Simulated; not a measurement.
# HfPbO3: from a guess to a relaxed structure, part 2 of 3

Where does this trial cell of HfPbO3 go when cell and atoms are let free?

DFT PBE, scalar-relativistic, plane waves, PAW. Earlier steps stand in the parts before.

### 3 Coarse relaxation

The input, input.yaml:

```yaml
crystal:
  lattice:
    - [3.78090146, 0.0, 0.0]
    - [-1.89045073, 3.27435672, 0.0]
    - [0.0, 0.0, 6.69493765]
  atoms:
    - { symbol: Hf, position: [0.0, 0.0, 0.0] }
    - { symbol: Pb, position: [0.0, 0.0, 0.5] }
    - { symbol: O, position: [0.5, 0.0, 0.0] }
    - { symbol: O, position: [0.0, 0.5, 0.0] }
    - { symbol: O, position: [0.5, 0.5, 0.0] }
basis:
  ecutwfc: 420
kpoints:
  mp_grid: { grid: [6, 6, 4] }
hamiltonian:
  xc: pbe
scf:
  occupations: { method: gaussian, width: 0.1 }
  lower_state_search: "off"
output:
  forces: true
  stress: true
  eigenvalues: true
relax:
  adjacent_minimum: "off"
  f_tol: 0.04
  max_steps: 70
  cell: { stress_tol: 0.4 }
```

Started as:

```bash
$ dft run input.yaml --threads 1 --pin off --max-ram 2560MiB --backend cpu --events-out ev --progress --plain --runs-dir out
```

Log:

```text
Warning: RAYON_NUM_THREADS=1 ignored (pool sized by the plan → 1); use --threads N
Engine: dft, x86_64-unknown-linux-gnu
Pseudopotentials: kind: paw
Pseudopotential: Hf, paw, valence charge 26, recommended cutoff 420 eV (normal), Hf.paw
Pseudopotential: Pb, paw, valence charge 14, recommended cutoff 420 eV (normal), Pb.paw
Pseudopotential: O, paw, valence charge 6, recommended cutoff 420 eV (normal), O.paw
Functional definition: PBE
  parameter kappa = 0.804
  parameter beta = 0.06672455060314922
  exchange = pbe_x(kappa = kappa, mu = beta*pi^2/3)
  correlation = pbe_c(beta = beta)
Crystal: 5 atoms, lattice volume = 82.883 Å³
Basis set: ecut = 420 eV, 1607 PW (Γ), exchange–correlation on 54×54×90 points (8 copies of the dense FFT grid, shifted against one another)
Bands: 35, of which v1, the nominal top of the filled ones, is band 29 counted from 1 (28 counted from 0)
Symmetry: 24 space group operations
Space group: P6/mmm (ITA 191), of the structure as read, at distance tolerance 4.4e-5 Å
k-points: 21 of 144
Non-local potential: Hf, projectors of the file, l = 0: 3, l = 1: 2, l = 2: 2, l = 3: 3
Non-local potential: Pb, projectors of the file, l = 0: 2, l = 1: 2, l = 2: 2, l = 3: 2
Non-local potential: O, projectors of the file, l = 0: 2, l = 1: 2, l = 2: 1
PAW form: soft (Blöchl's): semilocal exchange-correlation on the pseudo side does not see the compensation charge
PAW one-centre angular grid: Hf, 590 points (default); XC on 64 Gauss nodes
PAW one-centre angular grid: Pb, 590 points (default); XC on 64 Gauss nodes
PAW one-centre angular grid: O, 110 points (default); XC on 64 Gauss nodes
Initial density: superposition of atomic densities (neutral atoms: chi_scale 0, normalization atom), corrected by the library's trained network
Initial wavefunctions: pseudopotential atomic-orbital guess
Functional: x = pbe(κ = 0.804, μ = 0.2195149727645171), c = pbe(β = 0.06672455060314922)
SCF iter   1: F=—  HF=-29322.819893 eV  |F-HF|=—  |Δ(HF+E_count)|=         —  Δρ=9.00e-3  dr2=4.89e-2  ethr=1.77e-3  ⟨swp⟩=6.1  Hψ=2843  notcnv=0
preconditioner: auto → LDOS  [insulator: Δε(μ)=0.119 eV  Ē_g=15.883 eV  σ=0.100 eV  W_gap=0.54  n_scr=22 (ndim 8)  ℏωp=30.5 eV  f_vac=0.079  D(μ)=2.67/eV (n_scr^D=22)  ε∞_Penn≈4.7  β→1.0]
SCF iter   2: F=—  HF=-29322.833746 eV  |F-HF|=—  |Δ(HF+E_count)|=   1.39e-2  Δρ=1.17e-2  dr2=1.32e-1  ethr=8.42e-5  ⟨swp⟩=2.2  Hψ=1592  notcnv=0  defer=16
SCF iter   3: F=—  HF=-29322.819769 eV  |F-HF|=—  |Δ(HF+E_count)|=   1.40e-2  Δρ=1.55e-3  dr2=2.56e-3  ethr=8.42e-5  ⟨swp⟩=2.0  Hψ=1298  notcnv=0  defer=16
SCF iter   4: F=—  HF=-29322.819317 eV  |F-HF|=—  |Δ(HF+E_count)|=   4.51e-4  Δρ=1.03e-3  dr2=1.52e-3  ethr=4.41e-6  ⟨swp⟩=2.0  Hψ=929  notcnv=0  defer=16
SCF iter   5: F=—  HF=-29322.819133 eV  |F-HF|=—  |Δ(HF+E_count)|=   1.84e-4  Δρ=8.04e-4  dr2=8.53e-4  ethr=2.62e-6  ⟨swp⟩=2.0  Hψ=912  notcnv=0  defer=16
SCF iter   6: F=—  HF=-29322.818911 eV  |F-HF|=—  |Δ(HF+E_count)|=   2.22e-4  Δρ=2.69e-4  dr2=1.30e-4  ethr=1.47e-6  ⟨swp⟩=2.0  Hψ=1016  notcnv=0  defer=16
SCF iter   7: F=—  HF=-29322.818884 eV  |F-HF|=—  |Δ(HF+E_count)|=   2.79e-5  Δρ=1.38e-4  dr2=2.71e-5  ethr=2.23e-7  ⟨swp⟩=2.0  Hψ=1034  notcnv=0  defer=16
SCF iter   8: F=—  HF=-29322.818854 eV  |F-HF|=—  |Δ(HF+E_count)|=   2.91e-5  Δρ=1.28e-5  dr2=2.57e-7  ethr=4.67e-8  ⟨swp⟩=1.5  Hψ=858  notcnv=0  defer=15
SCF iter   9: F=—  HF=-29322.818855 eV  |F-HF|=—  |Δ(HF+E_count)|=   9.04e-8  Δρ=1.52e-5  dr2=5.02e-7  ethr=1.72e-10  ⟨swp⟩=8.3  Hψ=3046  notcnv=0
SCF iter  10: F=—  HF=-29322.818855 eV  |F-HF|=—  |Δ(HF+E_count)|=   4.66e-8  Δρ=1.07e-5  dr2=2.21e-7  ethr=4.43e-10  ⟨swp⟩=1.5  Hψ=729  notcnv=0
SCF iter  11: F=-29322.818854 eV  HF=-29322.818854 eV  |F-HF|=5.21e-9  |Δ(HF+E_count)|=   4.15e-8  Δρ=1.34e-6  dr2=5.78e-9  ethr=1.72e-10  ⟨swp⟩=4.0  Hψ=2209  notcnv=0
SCF 1 converged in 11 iterations: F = -29322.818854 eV  dr2 = 5.78e-9
relax step   1: F+E_penalty+E_count = -29322.81885447 eV  Δ(F+E_penalty+E_count) = +0.000e0 eV  max|allowed force component| = 2.051e-30 eV/Å  Δτ_max = 0.0000 Å  P = +48.661 GPa  Ω = 82.883 Å³  (11 SCF iters, dr2 threshold 1.00e-7 eV, accepted)
Crystal: 5 atoms, lattice volume = 90.852 Å³
Basis set: ecut = 420 eV, 1763 PW (Γ), exchange–correlation on 54×54×90 points (8 copies of the dense FFT grid, shifted against one another)
Initial density: handed on by an earlier stage of this run
Initial wavefunctions: those handed on with the density
iter 1 solved again at ethr=4.79e-4 eV; its pass at ethr=3.10e-3 eV (dr2=2.78e-1 eV) is discarded
SCF iter   1: F=—  HF=-29325.563369 eV  |F-HF|=—  |Δ(HF+E_count)|=         —  Δρ=1.52e-2  dr2=2.77e-1  ethr=4.79e-4  ⟨swp⟩=1.1  Hψ=4114  notcnv=0
preconditioner: auto → LDOS  [metal: Δε(μ)=0.012 eV  Ē_g=15.339 eV  σ=0.100 eV  W_gap=0.06  n_scr=22 (ndim 8)  ℏωp=29.2 eV  f_vac=0.108  D(μ)=4.63/eV (n_scr^D=36)  β→1.0]
SCF iter   2: F=—  HF=-29325.491748 eV  |F-HF|=—  |Δ(HF+E_count)|=   7.16e-2  Δρ=8.22e-3  dr2=1.05e-1  ethr=4.77e-4  ⟨swp⟩=2.3  Hψ=1455  notcnv=0
SCF iter   3: F=—  HF=-29325.484355 eV  |F-HF|=—  |Δ(HF+E_count)|=   7.39e-3  Δρ=3.35e-3  dr2=1.25e-2  ethr=1.81e-4  ⟨swp⟩=2.0  Hψ=1584  notcnv=0  defer=18
SCF iter   4: F=—  HF=-29325.475868 eV  |F-HF|=—  |Δ(HF+E_count)|=   8.49e-3  Δρ=9.90e-4  dr2=1.35e-3  ethr=2.15e-5  ⟨swp⟩=2.0  Hψ=1320  notcnv=0  defer=18
SCF iter   5: F=—  HF=-29325.475941 eV  |F-HF|=—  |Δ(HF+E_count)|=   7.31e-5  Δρ=4.01e-4  dr2=4.54e-4  ethr=2.32e-6  ⟨swp⟩=2.1  Hψ=1052  notcnv=0  defer=18
SCF iter   6: F=—  HF=-29325.475884 eV  |F-HF|=—  |Δ(HF+E_count)|=   5.73e-5  Δρ=1.33e-4  dr2=5.21e-5  ethr=7.83e-7  ⟨swp⟩=2.0  Hψ=1057  notcnv=0  defer=18
SCF iter   7: F=—  HF=-29325.475885 eV  |F-HF|=—  |Δ(HF+E_count)|=   1.25e-6  Δρ=4.05e-5  dr2=2.91e-6  ethr=8.98e-8  ⟨swp⟩=2.4  Hψ=1192  notcnv=0  defer=18
SCF iter   8: F=-29325.475886 eV  HF=-29325.475886 eV  |F-HF|=2.80e-8  |Δ(HF+E_count)|=   3.19e-7  Δρ=6.84e-6  dr2=4.96e-8  ethr=8.62e-10  ⟨swp⟩=9.1  Hψ=3772  notcnv=0
SCF 2 converged in 8 iterations: F = -29325.475886 eV  dr2 = 4.96e-8
relax step   2: F+E_penalty+E_count = -29325.47588573 eV  Δ(F+E_penalty+E_count) = -2.657e0 eV  max|allowed force component| = 6.647e-29 eV/Å  Δτ_max = 0.0000 Å  P = +21.030 GPa  Ω = 90.852 Å³  energy of the carried Pulay correction = -1.662e-2 eV  (8 SCF iters, dr2 threshold 5.00e-7 eV, accepted)
Crystal: 5 atoms, lattice volume = 94.359 Å³
Basis set: ecut = 420 eV, 1797 PW (Γ), exchange–correlation on 54×54×90 points (8 copies of the dense FFT grid, shifted against one another)
iter 1 solved again at ethr=5.98e-4 eV; its pass at ethr=3.10e-3 eV (dr2=3.47e-1 eV) is discarded
SCF iter   1: F=—  HF=-29326.552125 eV  |F-HF|=—  |Δ(HF+E_count)|=         —  Δρ=1.32e-2  dr2=3.47e-1  ethr=5.98e-4  ⟨swp⟩=1.3  Hψ=4477  notcnv=0
preconditioner: auto → LDOS  [metal: Δε(μ)=0.080 eV  Ē_g=13.045 eV  σ=0.100 eV  W_gap=0.41  n_scr=22 (ndim 8)  ℏωp=27.0 eV  f_vac=0.099  D(μ)=2.37/eV (n_scr^D=22)  β→1.0]
SCF iter   2: F=—  HF=-29326.485567 eV  |F-HF|=—  |Δ(HF+E_count)|=   6.66e-2  Δρ=8.58e-3  dr2=6.61e-2  ethr=5.98e-4  ⟨swp⟩=2.1  Hψ=1428  notcnv=0
SCF iter   3: F=—  HF=-29326.480987 eV  |F-HF|=—  |Δ(HF+E_count)|=   4.58e-3  Δρ=2.57e-3  dr2=3.34e-3  ethr=1.14e-4  ⟨swp⟩=2.0  Hψ=1470  notcnv=0  defer=5
SCF iter   4: F=—  HF=-29326.479101 eV  |F-HF|=—  |Δ(HF+E_count)|=   1.89e-3  Δρ=1.54e-3  dr2=1.74e-3  ethr=5.76e-6  ⟨swp⟩=3.0  Hψ=1610  notcnv=0  defer=5
SCF iter   5: F=—  HF=-29326.478633 eV  |F-HF|=—  |Δ(HF+E_count)|=   4.68e-4  Δρ=3.15e-4  dr2=8.55e-5  ethr=3.00e-6  ⟨swp⟩=2.0  Hψ=1213  notcnv=0  defer=5
SCF iter   6: F=—  HF=-29326.478580 eV  |F-HF|=—  |Δ(HF+E_count)|=   5.34e-5  Δρ=1.12e-4  dr2=1.59e-5  ethr=1.47e-7  ⟨swp⟩=2.0  Hψ=1169  notcnv=0  defer=5
SCF iter   7: F=-29326.478586 eV  HF=-29326.478585 eV  |F-HF|=2.60e-7  |Δ(HF+E_count)|=   5.79e-6  Δρ=2.29e-5  dr2=4.28e-7  ethr=8.62e-10  ⟨swp⟩=8.5  Hψ=4573  notcnv=0
SCF 3 converged in 7 iterations: F = -29326.478586 eV  dr2 = 4.28e-7
relax step   3: F+E_penalty+E_count = -29326.47858576 eV  Δ(F+E_penalty+E_count) = -1.003e0 eV  max|allowed force component| = 1.136e-29 eV/Å  Δτ_max = 0.0000 Å  P = +6.593 GPa  Ω = 94.359 Å³  energy of the carried Pulay correction = -1.999e-2 eV  (7 SCF iters, dr2 threshold 5.00e-7 eV, accepted)
[... 13 lines left out ...]
relax step   4: F+E_penalty+E_count = -29326.58047264 eV  Δ(F+E_penalty+E_count) = -1.019e-1 eV  max|allowed force component| = 1.304e-29 eV/Å  Δτ_max = 0.0000 Å  P = -2.675 GPa  Ω = 99.662 Å³  energy of the carried Pulay correction = -2.931e-2 eV  (7 SCF iters, dr2 threshold 5.00e-7 eV, accepted)
[... 11 lines left out ...]
relax step   5: F+E_penalty+E_count = -29326.60547483 eV  Δ(F+E_penalty+E_count) = -2.500e-2 eV  max|allowed force component| = 2.892e-29 eV/Å  Δτ_max = 0.0000 Å  P = +0.041 GPa  Ω = 97.284 Å³  energy of the carried Pulay correction = -2.439e-2 eV  (6 SCF iters, dr2 threshold 5.00e-7 eV, accepted)
[... 13 lines left out ...]
relax step   6: F+E_penalty+E_count = -29326.74795905 eV  Δ(F+E_penalty+E_count) = -1.425e-1 eV  max|allowed force component| = 1.344e-29 eV/Å  Δτ_max = 0.0000 Å  P = +1.967 GPa  Ω = 97.284 Å³  stress off target by 2.79e0 GPa  SCF on the basis re-selected at this cell (its energy is not comparable with the rows above)  (8 SCF iters)
[... 12 lines left out ...]
relax step   7: F+E_penalty+E_count = -29326.75685012 eV  Δ(F+E_penalty+E_count) = -8.891e-3 eV  max|allowed force component| = 2.524e-30 eV/Å  Δτ_max = 0.0000 Å  P = +0.304 GPa  Ω = 98.589 Å³  energy of the carried Pulay correction = -3.453e-3 eV  (6 SCF iters, dr2 threshold 5.00e-7 eV, accepted)
[... 8 lines left out ...]
relax step   8: F+E_penalty+E_count = -29326.76021471 eV  Δ(F+E_penalty+E_count) = -3.365e-3 eV  max|allowed force component| = 1.841e-30 eV/Å  Δτ_max = 0.0000 Å  P = +0.318 GPa  Ω = 98.589 Å³  stress off target by 4.22e-1 GPa  SCF on the basis re-selected at this cell (its energy is not comparable with the rows above)  (5 SCF iters)
[... 10 lines left out ...]
relax step   9: F+E_penalty+E_count = -29326.75979963 eV  Δ(F+E_penalty+E_count) = +4.151e-4 eV  max|allowed force component| = 4.523e-30 eV/Å  Δτ_max = 0.0000 Å  P = +0.027 GPa  Ω = 98.877 Å³  energy of the carried Pulay correction = -7.419e-4 eV  (5 SCF iters, dr2 threshold 4.46e-7 eV, accepted)
iter 1 solved again at ethr=1.17e-7 eV; its pass at ethr=3.10e-3 eV (dr2=6.78e-5 eV) is discarded
SCF iter   1: F=—  HF=-29326.760707 eV  |F-HF|=—  |Δ(HF+E_count)|=         —  Δρ=4.89e-5  dr2=1.92e-7  ethr=1.17e-7  ⟨swp⟩=3.1  Hψ=4801  notcnv=0
preconditioner: auto → LDOS  [metal: Δε(μ)=0.015 eV  Ē_g=12.917 eV  σ=0.100 eV  W_gap=0.08  n_scr=22 (ndim 8)  ℏωp=26.4 eV  f_vac=0.130  D(μ)=3.30/eV (n_scr^D=22)  β→1.0]
SCF iter   2: F=—  HF=-29326.760708 eV  |F-HF|=—  |Δ(HF+E_count)|=   7.41e-7  Δρ=1.55e-5  dr2=2.30e-7  ethr=3.31e-10  ⟨swp⟩=2.2  Hψ=1347  notcnv=0
SCF iter   3: F=—  HF=-29326.760708 eV  |F-HF|=—  |Δ(HF+E_count)|=   9.41e-8  Δρ=4.80e-6  dr2=2.66e-8  ethr=3.31e-10  ⟨swp⟩=2.0  Hψ=1334  notcnv=0
SCF iter   4: F=-29326.760708 eV  HF=-29326.760708 eV  |F-HF|=7.09e-10  |Δ(HF+E_count)|=   1.92e-8  Δρ=9.93e-7  dr2=6.53e-10  ethr=5.52e-12  ⟨swp⟩=3.6  Hψ=3368  notcnv=0
SCF 10 converged in 4 iterations: F = -29326.760708 eV  dr2 = 6.53e-10
relax step  10: F+E_penalty+E_count = -29326.76070755 eV  Δ(F+E_penalty+E_count) = -9.079e-4 eV  max|allowed force component| = 4.838e-30 eV/Å  Δτ_max = 0.0000 Å  P = +0.030 GPa  Ω = 98.877 Å³  stress off target by 3.53e-2 GPa  SCF on the basis re-selected at this cell (its energy is not comparable with the rows above)  (4 SCF iters)
basis re-selected at this cell: Δ(F+E_penalty+E_count) = -9.079e-4 eV, ΔP = +0.003 GPa vs the last step (what re-selecting the basis moved, of the pressure what is left beyond the Pulay correction that the steps carried, after the strain that the cell walked since its last selection, with what the two solves' SCF thresholds leave and, on support functions, any second-order correction that the steps lacked; it is no measure of the basis error at this ecutwfc). This SCF's stress stands 3.53e-2 GPa from its target on what of the cell is left free (relax.cell.stress_tol is 4.00e-1 GPa) and its largest allowed force component is 4.84e-30 eV/Å (relax.f_tol is 4.00e-2 eV/Å): within both
SCF converged after 4 iterations
Free energy (F): -29326.760708 eV
Harris-Foulkes:  -29326.760708 eV  (|F-HF|=7.09e-10)
Internal energy: -29326.744186 eV  (E = F + TS)
E sigma→0 (E₀):  -29326.752447 eV
Entropy (-TS):   -0.016522 eV (-3.304 meV/atom)
Fermi energy:    7.855378 eV
--- Per-component energies (eV) ---
  E_band       = -354.397133
  E_kinetic    = 1223.080787
  E_local      = -11252.176503  (includes V_loc(G=0)·N_el)
  E_nonlocal   = -748.772523
  E_hartree    = 5055.366161
  E_xc         = -736.725931
  E_vxc        = -673.876066  (∫ρ·V_xc dr)
  E_paw        = -17803.902630  (= ΣΔE_a)
  E_vpaw       = 986.607001  (= ΣTr[D̂ρ^β])
  E_aug_tail   = 0.006889  (compensation charges beyond the density's cutoff)
  E_ewald      = -5063.620437
  E_smearing   = -0.016522  (= −TS)
  E_closure    = -0.000000  (closes the sum)
  Σ components = -29326.760708   (vs F -29326.760708, Δ=0.00e0)
--- Forces (eV/Å), atoms counted from 1 ---
  atom   1  Hf     0.00000000     0.00000000     0.00000000
  atom   2  Pb     0.00000000     0.00000000     0.00000000
  atom   3  O      0.00000000     0.00000000     0.00000000
  atom   4  O      0.00000000     0.00000000     0.00000000
  atom   5  O     -0.00000000    -0.00000000     0.00000000
  max |Σ_I F_I| component: 2.10e-30 eV/Å
--- Stress (GPa, compression-positive) ---
        0.035317       0.000000       0.000000
        0.000000       0.035317       0.000000
        0.000000       0.000000       0.019601
  P = ⅓ Tr σ = 0.0301 GPa (0.301 kbar)
--- Band table (eV; the first three rows and the last of 21) ---
  k-point 0: bands = ["-53.6749", "-22.5088", "-22.3701", "-22.3701", "-12.1816", "-9.0205", "-9.0205", "-8.9104", "-8.8986", "-8.8986", "-8.8769", "-8.8769", "-3.6300", "-3.6300", "-3.6241", "-3.5589", "-3.5589", "-3.5122", "-3.4836", "-0.6584", "1.1702", "3.2797", "3.5897", "3.5897", "6.3591", "6.3591", "7.3371", "8.5672", "9.3478", "9.3478", "10.3642", "10.5859", "10.5859", "11.3461", "11.3461"]
  k-point 1: bands = ["-53.6749", "-22.5099", "-22.3701", "-22.3701", "-12.1811", "-9.0186", "-9.0186", "-8.9025", "-8.9006", "-8.9006", "-8.8765", "-8.8765", "-3.6297", "-3.6297", "-3.6240", "-3.5588", "-3.5588", "-3.5122", "-3.4836", "-0.6315", "1.1707", "3.4863", "3.5927", "3.5927", "6.3588", "6.3588", "6.9943", "7.3373", "9.3483", "9.3483", "10.1024", "10.1024", "12.0369", "12.0369", "12.3617"]
  k-point 2: bands = ["-53.6749", "-22.5109", "-22.3701", "-22.3701", "-12.1806", "-9.0166", "-9.0166", "-8.9026", "-8.9026", "-8.8946", "-8.8760", "-8.8760", "-3.6295", "-3.6295", "-3.6239", "-3.5588", "-3.5588", "-3.5122", "-3.4836", "-0.6042", "1.1709", "3.5954", "3.5954", "3.7976", "5.9760", "6.3578", "6.3578", "7.3370", "9.3492", "9.3492", "9.8365", "9.8365", "12.5402", "12.5402", "13.7671"]
  k-point 20: bands = ["-53.6741", "-22.5046", "-22.4883", "-22.4883", "-10.1242", "-10.1242", "-8.9975", "-8.9975", "-8.9281", "-8.8854", "-8.8854", "-8.8716", "-3.6139", "-3.5872", "-3.5872", "-3.5534", "-3.5534", "-3.4381", "-3.4135", "0.3983", "2.4258", "2.7124", "2.7124", "4.0034", "4.0034", "5.8915", "5.8915", "6.3260", "6.7326", "8.1214", "8.1807", "8.1807", "12.6530", "12.6530", "14.3545"]
--- Relaxed structure (7 steps of the walk, 7 accepted, 3 SCFs on fresh bases) ---
  F+E_penalty+E_count = -29326.76070755 eV   max|allowed force component| = 4.838e-30 eV/Å   (the final SCF, on the basis selected at the relaxed cell)
  cell:  # Å, volume = 98.8766 Å³
    - [4.2495176805776556, 0.0, 0.0]
    - [-2.1247588402888278, 3.6801902652113756, 0.0]
    - [0.0, 0.0, 6.322425422586913]
  atoms:
    - { symbol: Hf, position: [-4.866356343406369e-36, -2.940928724283171e-36, 0.0] }
    - { symbol: Pb, position: [2.9180542295238753e-35, 1.4214488834035325e-35, 0.49999999999999994] }
    - { symbol: O, position: [0.5, -1.274402447189374e-35, 0.0] }
    - { symbol: O, position: [-2.7755575615628914e-17, 0.49999999999999994, 0.0] }
    - { symbol: O, position: [0.5, 0.49999999999999994, 0.0] }
```

Wall time 61 s (1 thread of Intel Xeon at 2.70GHz, shared host); peak memory 0.44 GiB.

Step by step:

| step | energy from step 1 (eV/cell) | largest force component (eV/Å) | pressure (GPa) | volume (Å³) |
| --- | --- | --- | --- | --- |
| 1 | 0.0000 | 0.0000 | 48.66 | 82.88 |
| 2 | -2.6570 | 0.0000 | 21.03 | 90.85 |
| 3 | -3.6597 | 0.0000 | 6.59 | 94.36 |
| 4 | -3.7616 | 0.0000 | -2.67 | 99.66 |
| 5 | -3.7866 | 0.0000 | 0.04 | 97.28 |
| 6 | -3.9291 | 0.0000 | 1.97 | 97.28 |
| 7 | -3.9380 | 0.0000 | 0.30 | 98.59 |
| 8 | -3.9414 | 0.0000 | 0.32 | 98.59 |
| 9 | -3.9409 | 0.0000 | 0.03 | 98.88 |
| 10 | -3.9419 | 0.0000 | 0.03 | 98.88 |

Step 1 is the start. Steps 6, 8, 10 each repeat the geometry before them on a plane-wave basis chosen anew, so the energy can jump there without any move.

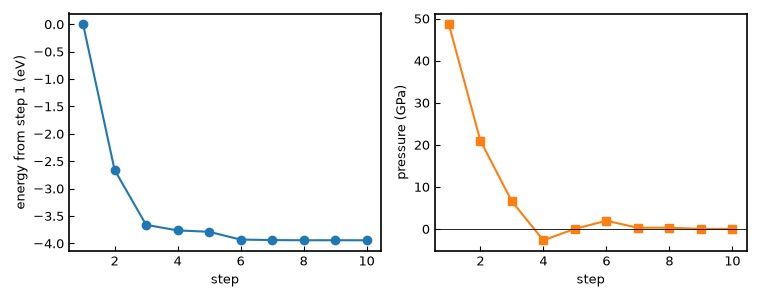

Energy and pressure along the relaxation.

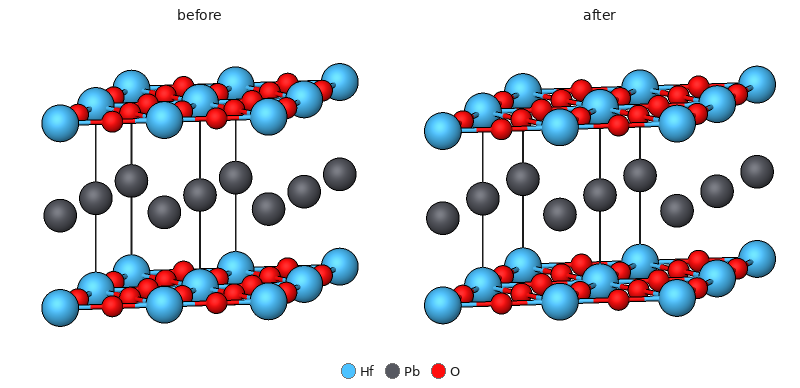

The structure before (left) and after (right) the relaxation, drawn at the same scale.

|  | before | after | change |
| --- | --- | --- | --- |
| a (Å) | 3.781 | 4.250 | +12.4 % |
| b (Å) | 3.781 | 4.250 | +12.4 % |
| c (Å) | 6.695 | 6.322 | -5.6 % |
| volume (Å³/atom) | 16.58 | 19.78 | +19.3 % |
| shortest distance (Å) | 1.890 | 2.125 | +12.4 % |
| space group (0.01 Å) | P6/mmm | P6/mmm | same |

Forces and stress were held to the start's 24 operations: a distortion of lower symmetry was not tested.

[end of part 2 of 3]
